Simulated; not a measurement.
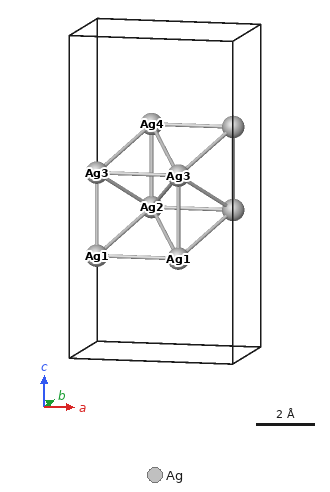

*The input geometry (ball-and-stick view of the 2 × 1 repeat of the cell, with the vacuum cut short, seen slightly off an axis; atoms are numbered from 1 in the order of the input).*

Near neighbours in the crystal (not all of them lie inside the picture): Ag has 7 Ag at 2.93 Å; Ag has 11 Ag at 2.93 Å.

**Ag: single-point calculation**

- system: Ag (slab, 4 atoms in the cell)
- method: DFT, LDA, plane waves, PAW, no spin polarisation

Figures and captions count atoms from 1; the log counts them from 0 in places.

### Input file
```yaml
crystal:
  lattice:
    - [2.9333909037, 0.0, 0.0]
    - [0.0, 4.1484411997, 0.0]
    - [0.0, 0.0, 20.4001]
  atoms:
    - { symbol: Ag, position: [0.25, 0.25, 0.3921552748] }
    - { symbol: Ag, position: [0.75, 0.75, 0.464051758] }
    - { symbol: Ag, position: [0.25, 0.25, 0.5359482416] }
    - { symbol: Ag, position: [0.75, 0.75, 0.6078447252] }
kpoints:
  mp_grid: { grid: [14, 10, 1] }
scf:
  occupations: { method: fermi_dirac, width: 0.08 }
hamiltonian:
  xc: lda
  pseudopotentials: { kind: paw }
output:
  forces: true
  stress: true
  eigenvalues: true
  populations: true
  write_density: true
  write_potential: true
  elf: true
  volumetric_format: npy
efield:
  axis: 3
  amplitude: 0
  dipole_correction: true
```

Run as:
```bash
dft run input.yaml --threads 1 --pin off --max-ram 3584MiB --backend cpu --events-out ev --progress --plain --runs-dir out
```

### Log
```
Engine: dft, x86_64-unknown-linux-gnu
Pseudopotentials: kind: paw
Pseudopotential: Ag, paw, valence charge 19, recommended cutoff 420 eV (normal), Ag.paw
Functional definition: SPW92
  exchange = slater_x
  correlation = pw_c
Crystal: 4 atoms, lattice volume = 248.249 Å³
Basis set: ecut = 420 eV, 4825 PW (Γ)
Bands: 46, of which v1, the nominal top of the filled ones, is band 38 counted from 1 (37 counted from 0)
Symmetry: 4 space group operations
k-points: 48 of 140
Non-local potential: Ag, projectors of the file, l = 0: 3, l = 1: 2, l = 2: 2, l = 3: 1
PAW form: soft (Blöchl's): semilocal exchange-correlation on the pseudo side does not see the compensation charge
PAW frozen core: Ag, regenerated for the run's functional, and the local potential with it (the file was generated under x = pbe(κ = 0.804, μ = 0.2195149727645171), c = pbe(β = 0.06672455060314922))
PAW one-centre angular grid: Ag, 590 points (default); XC on 64 Gauss nodes
Initial density: superposition of atomic densities (neutral atoms: chi_scale 0, normalization atom), corrected by the library's trained network
Initial wavefunctions: pseudopotential atomic-orbital guess
Functional: x = slater, c = lda
SCF iter   1: F=—  HF=-29830.182188 eV  |F-HF|=—  |Δ(HF+E_count)|=         —  Δρ=6.88e-3  dr2=1.07e-1  ethr=1.77e-3  p=-0.000 e·Å  D=-2.64e-11 V/Å  ΔV_dip=0.00 eV  dr2_dipole=3.52e-11  V_vac-E_F(+/−)=4.44/4.44 eV  ⟨swp⟩=7.8  Hψ=9444  notcnv=0  defer=25
efield: sawtooth ramp at fractional position 0.9500 (placed from the atoms, in the widest stretch of the axis that holds none; the zero of the levels goes with the place), width 0.1000; the density the first Hamiltonian is built on has a dipole p = -0.000 e·Å; the dipole correction subtracts the counter field D = -2.64e-11 V/Å, which shifts the + side's vacuum level by +0.00 eV against the − side's; the planar-averaged density in the ramp window peaks in size at 5.2e-6 e/Å³
preconditioner: auto → LDOS  [metal: Δε(μ)=0.018 eV  Ē_g=8.217 eV  σ=0.080 eV  W_gap=0.06  n_scr=46 (ndim 8)  ℏωp=15.6 eV  f_vac=0.642  D(μ)=1.38/eV (n_scr^D=6)  β→1.0]
SCF iter   2: F=—  HF=-29830.218303 eV  |F-HF|=—  |Δ(HF+E_count)|=   3.61e-2  Δρ=1.04e-2  dr2=2.17e-1  ethr=1.40e-4  p=0.000 e·Å  D=1.01e-6 V/Å  ΔV_dip=-0.00 eV  dr2_dipole=8.18e-11  V_vac-E_F(+/−)=4.57/4.57 eV  ⟨swp⟩=2.5  Hψ=4816  notcnv=0  defer=78
SCF iter   3: F=—  HF=-29830.153018 eV  |F-HF|=—  |Δ(HF+E_count)|=   6.53e-2  Δρ=8.04e-4  dr2=1.20e-3  ethr=1.40e-4  p=0.000 e·Å  D=1.13e-6 V/Å  ΔV_dip=-0.00 eV  dr2_dipole=5.05e-11  V_vac-E_F(+/−)=4.54/4.54 eV  ⟨swp⟩=2.1  Hψ=4236  notcnv=0  defer=78
SCF iter   4: F=—  HF=-29830.152521 eV  |F-HF|=—  |Δ(HF+E_count)|=   4.98e-4  Δρ=7.17e-5  dr2=2.25e-5  ethr=1.58e-6  p=0.000 e·Å  D=4.07e-7 V/Å  ΔV_dip=-0.00 eV  dr2_dipole=2.09e-12  V_vac-E_F(+/−)=4.55/4.55 eV  ⟨swp⟩=3.8  Hψ=5048  notcnv=0  defer=76
SCF iter   5: F=—  HF=-29830.152615 eV  |F-HF|=—  |Δ(HF+E_count)|=   9.43e-5  Δρ=5.01e-5  dr2=5.90e-6  ethr=2.96e-8  p=0.000 e·Å  D=4.27e-7 V/Å  ΔV_dip=-0.00 eV  dr2_dipole=1.68e-12  V_vac-E_F(+/−)=4.55/4.55 eV  ⟨swp⟩=2.8  Hψ=4579  notcnv=0  defer=76
SCF iter   6: F=—  HF=-29830.152614 eV  |F-HF|=—  |Δ(HF+E_count)|=   1.01e-6  Δρ=1.21e-5  dr2=5.12e-7  ethr=7.76e-9  p=0.000 e·Å  D=1.83e-7 V/Å  ΔV_dip=-0.00 eV  dr2_dipole=1.71e-12  V_vac-E_F(+/−)=4.55/4.55 eV  ⟨swp⟩=2.0  Hψ=3095  notcnv=0  defer=76
SCF iter   7: F=—  HF=-29830.152614 eV  |F-HF|=—  |Δ(HF+E_count)|=   8.46e-8  Δρ=5.61e-6  dr2=1.09e-7  ethr=1.32e-10  p=0.000 e·Å  D=6.53e-8 V/Å  ΔV_dip=-0.00 eV  dr2_dipole=1.11e-14  V_vac-E_F(+/−)=4.55/4.55 eV  ⟨swp⟩=18.9  Hψ=16841  notcnv=0
SCF iter   8: F=-29830.152614 eV  HF=-29830.152614 eV  |F-HF|=4.25e-9  |Δ(HF+E_count)|=   1.88e-8  Δρ=1.38e-6  dr2=7.26e-9  ethr=1.32e-10  p=0.000 e·Å  D=1.43e-8 V/Å  ΔV_dip=-0.00 eV  dr2_dipole=1.75e-15  V_vac-E_F(+/−)=4.55/4.55 eV  ⟨swp⟩=9.9  Hψ=13857  notcnv=0
SCF 1 converged in 8 iterations: F = -29830.152614 eV  dr2 = 7.26e-9
  greatest PAW one-centre occupation: 1.002 electrons in one spin orbital (limit 2), on the Ag atom at site 2 (counted from 0), in its partial waves of l = 0
WARN: The output density's exchange-correlation potential varies sharply where the density is thin. Do not read a vacuum level from v_tot or v_xc, or from such a field of the output density. On a cell that repeats whose density bears no net charge and no dipole along the vacuum's axis use v_es (v_loc + v_h of the components); under efield.dipole_correction with no amplitude use v_es + v_field, which holds any external_charges[].barrier, or the levels of the report's work_function block, which leave it out; under a non-zero efield.amplitude the vacuum is tilted and has no level; on a cell that repeats and bears such a dipole with no correction it is tilted too, and efield.dipole_correction with no amplitude gives each side of its ramp a level where efield: is served; in a cell that repeats whose density bears a net charge (total_charge, or a fill off its count) it is curved and has none; of a slab under crystal.periodic whose density bears no net charge use v_es, which has a level on each side, short of where the two are joined; of another it falls or rises all the way out and has none; of a slab beside external_charges read slab_vacuum_level instead, which it has where they leave it neutral. The grid or the basis barely resolves most such structure, and the values can differ between equally converged runs; as a rule a tighter scf.convergence.dr2_threshold does not remove it. Where the density itself ripples (under the LDA too) a higher basis.ecutwfc lessens it. The files hold the spikes' plane waves up to the density's cutoff. Files: v_tot_of_output_density and the like, and their columns of v_z.tsv (output.write_potential); v_xc_of_output_density and the like, and their columns of v_comp_z.tsv (output.write_potential_components). Measured: with its Gaussian average of σ = 0.25 Å subtracted twice, the exchange-correlation potential is over 0.1 eV at 12 of the grid points where the equally averaged density (valence and model cores) is under 1e-3 e/Å³, and 0.137 eV at the most among them, at an averaged density of 8.4e-6 e/Å³. The input density's (outcome.potential() and, of a run that writes arrays, v_tot and v_xc) is over 0.1 eV, so measured, at 12 points of its own thin density, 0.137 eV at the most. See output.write_potential in the manual, Limitations
SCF converged after 8 iterations
Free energy (F): -29830.152614 eV
Harris-Foulkes:  -29830.152614 eV  (|F-HF|=4.25e-9)
Internal energy: -29830.123794 eV  (E = F + TS)
E sigma→0 (E₀):  -29830.138204 eV
Entropy (-TS):   -0.028820 eV (-7.205 meV/atom)
Fermi energy:    1.359779 eV
Dipole field:    D = 0.000000 V/Å  (p = 0.000000 e·Å, saw-weighted, corrected)
Work function:   Φ+ = 4.5521 eV   Φ− = 4.5521 eV
Levels:          The Fermi level and band energies are counted from a zero that moves with the ramp; work functions are not
--- Per-component energies (eV) ---
  E_band       = -2119.492821
  E_kinetic    = 2106.010643
  E_local      = -84583.315560  (includes V_loc(G=0)·N_el)
  E_nonlocal   = 349.069975
  E_hartree    = 41298.879806
  E_xc         = -728.998760
  E_vxc        = -930.924005  (∫ρ·V_xc dr)
  E_paw        = -15084.252095  (= ΣΔE_a)
  E_vpaw       = -1658.116370  (= ΣTr[D̂ρ^β])
  E_aug_tail   = 0.001083  (compensation charges beyond the density's cutoff)
  E_efield     = 0.000000  (sawtooth field / dipole correction)
  E_vefield    = 0.000000  (∫n·V_field dr)
  E_ewald      = 26809.581885
  E_core_change = 2.899230  (= ΣΔE_core)
  E_smearing   = -0.028820  (= −TS)
  E_closure    = -0.000000  (closes the sum)
  Σ components = -29830.152614   (vs F -29830.152614, Δ=0.00e0)
--- Forces (eV/Å), atoms counted from 1 ---
  atom   1  Ag     0.00000000     0.00000000     0.98001886
  atom   2  Ag    -0.00000000     0.00000000    -0.11926991
  atom   3  Ag     0.00000000     0.00000000     0.11927007
  atom   4  Ag    -0.00000000     0.00000000    -0.98001893
  max |Σ_I F_I| component: 9.43e-8 eV/Å
--- Stress (GPa, compression-positive) ---
       -4.382032      -0.000000      -0.000000
       -0.000000      -3.810256      -0.000000
       -0.000000      -0.000000      -2.670122
  P = ⅓ Tr σ = -3.6208 GPa (-36.208 kbar)
--- Band table (eV; the first three rows and the last of 48) ---
  k-point 0: bands = ["-90.2136", "-90.2044", "-89.9308", "-89.9308", "-53.7965", "-53.7555", "-53.7326", "-53.7321", "-53.7306", "-53.7050", "-53.4795", "-53.4755", "-53.4677", "-53.4674", "-53.4653", "-53.4652", "-5.2687", "-4.3886", "-4.1043", "-3.7745", "-3.5970", "-3.3220", "-3.2231", "-3.0519", "-2.9337", "-2.8126", "-2.7173", "-2.5894", "-2.3691", "-2.3402", "-2.3144", "-2.1206", "-1.9650", "-1.6985", "-1.6942", "-1.6292", "-1.3525", "-1.2703", "0.9265", "3.5096", "4.2688", "5.4935", "6.3238", "6.4487", "7.2530", "8.0615"]
  k-point 1: bands = ["-90.2134", "-90.2046", "-89.9308", "-89.9308", "-53.7960", "-53.7586", "-53.7322", "-53.7313", "-53.7287", "-53.7056", "-53.4793", "-53.4755", "-53.4677", "-53.4675", "-53.4654", "-53.4654", "-5.1873", "-4.3626", "-4.0933", "-3.8038", "-3.7049", "-3.2475", "-3.1800", "-3.0430", "-2.9307", "-2.7382", "-2.6901", "-2.5366", "-2.5220", "-2.3541", "-2.1616", "-2.1437", "-1.9623", "-1.7348", "-1.7272", "-1.5741", "-1.3754", "-1.2646", "1.0052", "3.4771", "3.6331", "5.5766", "6.1683", "6.4111", "6.5742", "8.4726"]
  k-point 2: bands = ["-90.2127", "-90.2053", "-89.9309", "-89.9308", "-53.7946", "-53.7652", "-53.7310", "-53.7292", "-53.7252", "-53.7073", "-53.4787", "-53.4755", "-53.4679", "-53.4677", "-53.4658", "-53.4655", "-4.9629", "-4.3090", "-4.0783", "-3.8676", "-3.7629", "-3.2317", "-3.0864", "-3.0385", "-2.9247", "-2.6952", "-2.6758", "-2.5725", "-2.3805", "-2.2582", "-2.1901", "-2.0709", "-1.8970", "-1.8268", "-1.7481", "-1.4991", "-1.4340", "-1.2314", "1.2447", "2.1849", "3.7332", "4.6078", "5.8636", "6.5749", "6.8344", "7.7910"]
  k-point 47: bands = ["-90.2044", "-90.2044", "-89.9263", "-89.9263", "-53.8076", "-53.8076", "-53.7423", "-53.7423", "-53.7371", "-53.7371", "-53.5371", "-53.5371", "-53.4722", "-53.4722", "-53.4611", "-53.4611", "-4.1895", "-4.1895", "-3.6271", "-3.6271", "-3.2869", "-3.2869", "-3.2685", "-3.2685", "-2.7936", "-2.7936", "-2.7705", "-2.7705", "-2.0998", "-2.0998", "-1.9061", "-1.9061", "-1.4601", "-1.4601", "-1.4329", "-1.4329", "2.3156", "2.3156", "4.9555", "4.9555", "5.0361", "5.0361", "6.0319", "6.0319", "8.0143", "8.0143"]
--- Löwdin populations: 4 sites ---
  site symbol       q [e]
     0     Ag     18.9182
     1     Ag     18.8893
     2     Ag     18.8893
     3     Ag     18.9182
  spilling = 0.005066 (of n_electrons = 76.000000)
```

### File populations.tsv
```
# site	symbol	l	j	q
# orbitals = lowdin
# n_electrons = 76.000000
# spilling = 0.005066
0	Ag	0_4S	-	1.996270
0	Ag	0_5S	-	1.016250
0	Ag	1_4P	-	5.998204
0	Ag	2_4D	-	9.907520
1	Ag	0_4S	-	1.993954
1	Ag	0_5S	-	1.023983
1	Ag	1_4P	-	5.998554
1	Ag	2_4D	-	9.872761
2	Ag	0_4S	-	1.993954
2	Ag	0_5S	-	1.023983
2	Ag	1_4P	-	5.998554
2	Ag	2_4D	-	9.872761
3	Ag	0_4S	-	1.996270
3	Ag	0_5S	-	1.016250
3	Ag	1_4P	-	5.998204
3	Ag	2_4D	-	9.907520
```

### File rho_z.tsv
```
# z_ang	rho[e/angstrom^3]
# format = dft-planar-average/11
# lattice	2.933390904	0.000000000	0.000000000
# lattice	0.000000000	4.148441200	0.000000000
# lattice	0.000000000	0.000000000	20.400100000
# sites	4
# site	47	0.733347726	1.037110300	8.000006821
# site	47	2.200043178	3.111330900	9.466702268
# site	47	0.733347726	1.037110300	10.933397723
# site	47	2.200043178	3.111330900	12.400093179
0.000000	1.460976e-6
0.141667	-1.415941e-6
0.283335	1.368468e-6
0.425002	-1.231246e-6
0.566669	1.107173e-6
0.708337	-8.784596e-7
0.850004	7.026460e-7
0.991672	-3.953497e-7
1.133339	2.092592e-7
1.275006	1.769327e-7
1.416674	-3.096582e-7
1.558341	7.830419e-7
1.700008	-7.694633e-7
1.841676	1.388242e-6
1.983343	-1.068940e-6
2.125010	1.969351e-6
2.266678	-1.080646e-6
2.408345	2.575183e-6
2.550012	-6.126346e-7
2.691680	3.346301e-6
2.833347	6.270557e-7
2.975015	4.647456e-6
3.116682	3.201292e-6
3.258349	7.224725e-6
3.400017	8.131259e-6
3.541684	1.260875e-5
3.683351	1.754391e-5
3.825019	2.385712e-5
3.966686	3.555106e-5
4.108353	4.705982e-5
4.250021	7.074741e-5
4.391688	9.454186e-5
4.533356	1.401261e-4
4.675023	1.909765e-4
4.816690	2.791305e-4
4.958358	3.871026e-4
5.100025	5.589817e-4
5.241692	7.857989e-4
5.383360	1.129357e-3
5.525027	1.603146e-3
5.666694	2.298746e-3
5.808362	3.289667e-3
5.950029	4.736511e-3
6.091697	6.837270e-3
6.233364	9.910675e-3
6.375031	1.449063e-2
6.516699	2.136737e-2
6.658366	3.194973e-2
6.800033	4.866017e-2
6.941701	7.670173e-2
7.083368	1.259506e-1
7.225035	2.225080e-1
7.366703	4.038890e-1
7.508370	6.841746e-1
7.650037	1.028827e0
7.791705	1.354434e0
7.933372	1.556559e0
8.075040	1.561347e0
8.216707	1.372070e0
8.358374	1.070554e0
8.500042	7.704788e-1
8.641709	5.732726e-1
8.783376	5.465757e-1
8.925044	7.001906e-1
9.066711	9.813085e-1
9.208378	1.298391e0
9.350046	1.539253e0
9.491713	1.606080e0
9.633381	1.469641e0
9.775048	1.188334e0
9.916715	8.711261e-1
10.058383	6.254819e-1
10.200050	5.326114e-1
10.341717	6.254819e-1
10.483385	8.711262e-1
10.625052	1.188334e0
10.766719	1.469641e0
10.908387	1.606080e0
11.050054	1.539253e0
11.191722	1.298391e0
11.333389	9.813085e-1
11.475056	7.001906e-1
11.616724	5.465757e-1
11.758391	5.732726e-1
11.900058	7.704788e-1
12.041726	1.070554e0
12.183393	1.372070e0
12.325060	1.561347e0
12.466728	1.556559e0
12.608395	1.354434e0
12.750062	1.028827e0
12.891730	6.841746e-1
13.033397	4.038890e-1
13.175065	2.225080e-1
13.316732	1.259506e-1
13.458399	7.670173e-2
13.600067	4.866017e-2
13.741734	3.194972e-2
13.883401	2.136737e-2
14.025069	1.449063e-2
14.166736	9.910674e-3
14.308403	6.837269e-3
14.450071	4.736510e-3
14.591738	3.289667e-3
14.733406	2.298746e-3
14.875073	1.603146e-3
15.016740	1.129357e-3
15.158408	7.857991e-4
15.300075	5.589821e-4
15.441742	3.871028e-4
15.583410	2.791306e-4
15.725077	1.909766e-4
15.866744	1.401264e-4
16.008412	9.454182e-5
16.150079	7.074735e-5
16.291747	4.705977e-5
16.433414	3.555113e-5
16.575081	2.385700e-5
16.716749	1.754376e-5
16.858416	1.260863e-5
17.000083	8.131296e-6
17.141751	7.224668e-6
17.283418	3.201170e-6
17.425085	4.647405e-6
17.566753	6.271247e-7
17.708420	3.346354e-6
17.850087	-6.127001e-7
17.991755	2.575196e-6
18.133422	-1.080566e-6
18.275090	1.969474e-6
18.416757	-1.068988e-6
18.558424	1.388260e-6
18.700092	-7.694172e-7
18.841759	7.831601e-7
18.983426	-3.097270e-7
19.125094	1.769030e-7
19.266761	2.092507e-7
19.408428	-3.952681e-7
19.550096	7.025678e-7
19.691763	-8.785329e-7
19.833431	1.107145e-6
19.975098	-1.231181e-6
20.116765	1.368432e-6
20.258433	-1.416018e-6
```

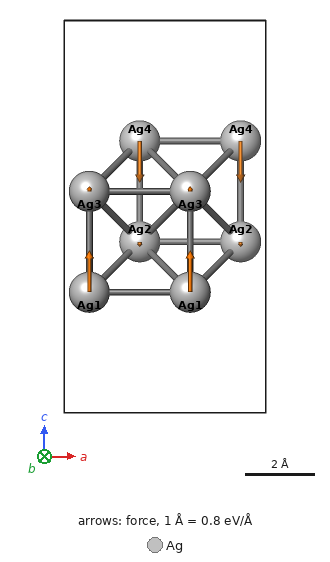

*Forces on the atoms as orange arrows (ball-and-stick view of the 2 × 1 repeat of the cell, with the vacuum cut short, along the b axis; atoms are numbered from 1 in the order of the input).*

The largest act on Ag1, Ag4 (0.98 eV/Å). The geometry is not a stationary point of this energy.

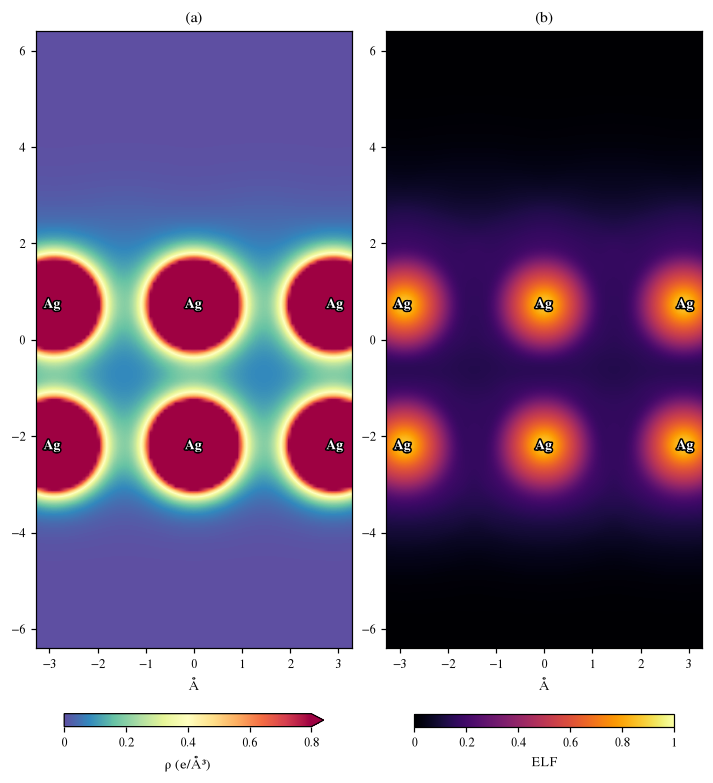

*(a) valence charge density (pseudo); (b) electron localisation function on the (010) plane of the calculation cell, a cut from vacuum to vacuum.*

The section cuts through Ag sites. Ag–Ag (2.93 Å): the density is about 0.2 e/Å³ at the midpoint; the ELF is about 0.15 at the midpoint (no shared electron pair). The density dies away to nearly zero in the vacuum. The strong features right at Ag lie inside the PAW spheres (semicore, d or f shells) and say nothing about bonding. Core electrons are frozen (PAW), so the fields are smoothed inside the atomic spheres.

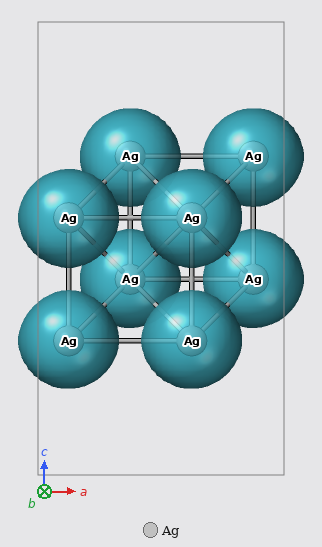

*Isosurface of the valence charge density (pseudo) at 0.3 e/Å³ (cyan), seen along the b axis. Sticks mark near contacts.*

At this value the density breaks into separate islands; it holds about 90 % of the electrons treated as valence (semicore included). It is pinched off along the Ag–Ag (2.93 Å) contacts. On the grid the lowest density along these lines, outside the cores, is 0.2 e/Å³ (Ag–Ag, 2.93 Å).

### Summary

| quantity | value |
| --- | --- |
| outcome | converged |
| electrons treated | 76 |
| free energy | −29830.1526 eV |
| Fermi energy | 1.360 eV |
| largest force (length of the vector) | 0.980 eV/Å |
| hardware | 1 thread of Intel Xeon (Granite Rapids), 64 GiB of memory available, shared host |
| wall time | 27 s |
| peak memory | 0.66 GiB |

### Notes

Settings chosen away from the usual ones: hamiltonian.xc = "lda". The program warns: the exchange-correlation potential is rough where the density is thin.
